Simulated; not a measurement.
# CH₅BeFSi: what the fields show

Input

```
basis:
  gaussian:
    orbitals: def2-TZVPD
crystal:
  periodic: [false, false, false]
  atoms:
    - {symbol: C, position_ang: [-1.054013, 0.778430, 1.029489]}
    - {symbol: Be, position_ang: [-1.231582, -1.631099, 3.424057]}
    - {symbol: F, position_ang: [-1.668790, -2.894763, 3.813523]}
    - {symbol: Si, position_ang: [-0.555616, 0.333828, 2.808404]}
    - {symbol: H, position_ang: [-0.689341, 1.783206, 0.763718]}
    - {symbol: H, position_ang: [-2.149205, 0.771036, 0.912547]}
    - {symbol: H, position_ang: [-0.630479, 0.060413, 0.309597]}
    - {symbol: H, position_ang: [0.936300, 0.418767, 2.926070]}
    - {symbol: H, position_ang: [-1.104346, 1.374837, 3.736875]}
hamiltonian:
  xc: pbe0
output: {forces: true, orbitals: {seedname: orbitals}}
```

Launched as:

```sh
dft run input.yaml --threads 1 --pin off --max-ram 2610MiB --events-out events.jsonl --progress --plain --runs-dir runs
```

Geometry: B3LYP-D3(BJ)/def2-SVP.

These are results of isolated molecule in a Gaussian basis; Kohn-Sham density functional theory, functional PBE0, not measurements.

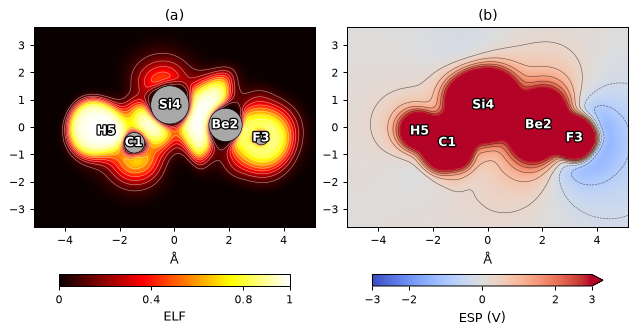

Figure 1. (a) electron localisation function; (b) electrostatic potential on the plane of atoms Si4, C1 and H5. Grey discs cover the atomic cores in the ELF map.

**What does the map show?**

- The plane passes through C, Be, F, Si and H nuclei.
- Be–F (1.39 Å): the ELF peaks at about 0.85 in the valence shell of F, 0.6 Å from its nucleus, and is about 0.80 at the midpoint.
- C–Si (1.90 Å): the ELF peaks at about 0.95 between the atoms, as expected for localised, covalent bonding.
- Be–Si (2.17 Å): the ELF peaks at about 1 between the atoms (a shared electron pair).
- C–H (1.10 Å): the ELF climbs to about 1 towards the hydrogen, as it does in any bond to H (an ordinary covalent bond to hydrogen).
- The ELF also peaks beside F3, away from the bonds: lone-pair regions.
- In this plane, outside the dense part of the molecule, the potential is most negative (−1.3 V) near F3.

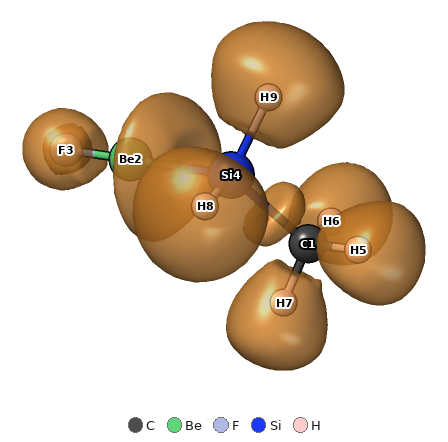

Figure 2. Isosurface of the ELF at 0.8 (orange), seen at an oblique angle. Core shells and regions of very low density are left out.

**What do the ELF domains correspond to?**

The ELF exceeds this value in one region between bonded Be–Si atoms (shared pairs), one region between bonded C–Si atoms (shared pairs), five regions around hydrogen nuclei and one region wrapped around F (its valence shell).

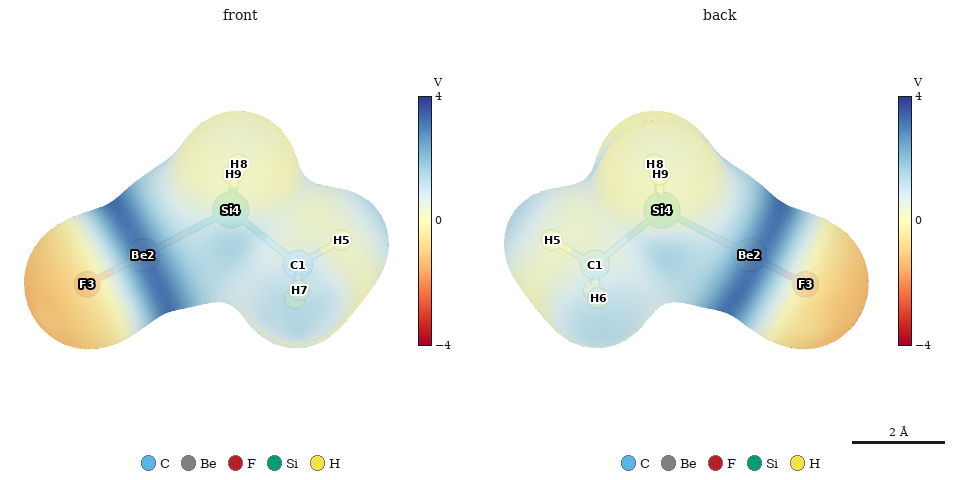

Figure 3. The electrostatic potential painted on the density surface at 0.004 e/bohr³, seen from the front and from behind; red is negative and blue positive.

**Which sites attract a positive test charge, and which a negative one?**

A positive charge is drawn to the negative regions and a negative charge to the positive ones. The most negative region (about −1.3 V, or −30 kcal/mol for a unit charge) lies over F3, the most positive (about +3.2 V, or +74 kcal/mol for a unit charge) over Be2.

Cost: the run behind this (9 atoms in its input) took 8.7 s of wall time on one thread of Arm Neoverse V1. The host was shared, so the time is rough. The program was a development build.
